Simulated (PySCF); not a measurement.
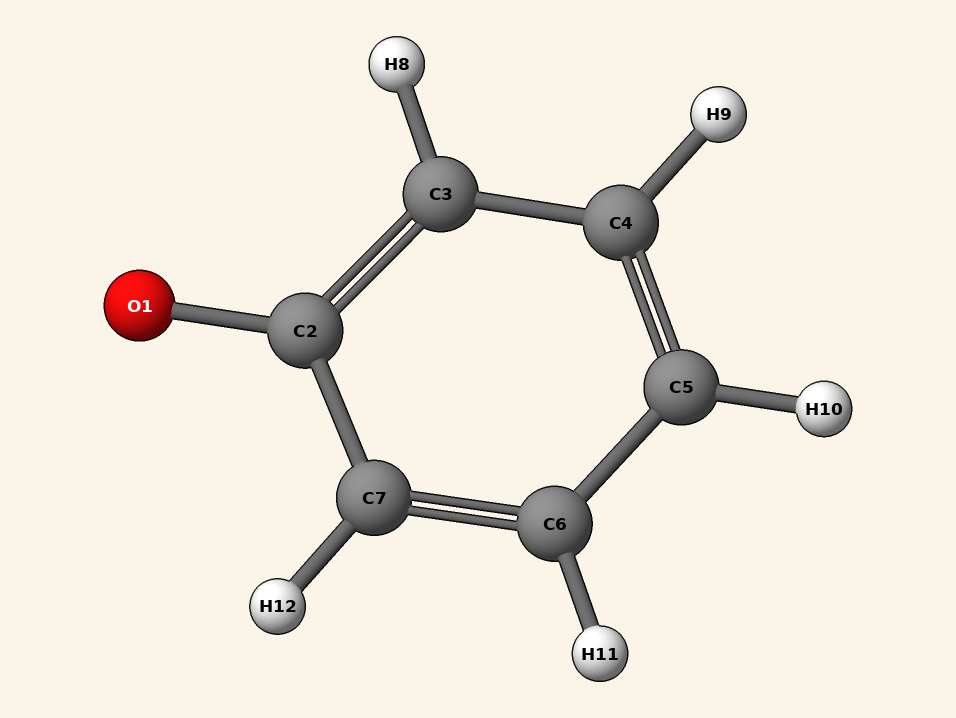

The questions are on Mulliken charges. Charge −1, singlet. The computed structure is the end point of a GFN2-xTB optimisation. No frequency run is at hand to confirm it as a minimum. Level of theory: PBE0/pcSseg-1, gas phase (PySCF 2.14.0).

Give the Mulliken charges atom by atom.

| atom | value (e) |
| --- | --- |
| O1 | −0.59 |
| C2 | 0.26 |
| C3 | −0.23 |
| C4 | −0.08 |
| C5 | −0.17 |
| C6 | −0.08 |
| C7 | −0.23 |
| H8 | 0.03 |
| H9 | 0.03 |
| H10 | 0.02 |
| H11 | 0.03 |
| H12 | 0.03 |

Mulliken values depend strongly on the basis set and can even reverse the polarity of a bond.

Run time: the PBE0/pcSseg-1 NMR shielding run behind this (12 atoms in its input) took 20 s of wall time on one thread (processor not recorded).
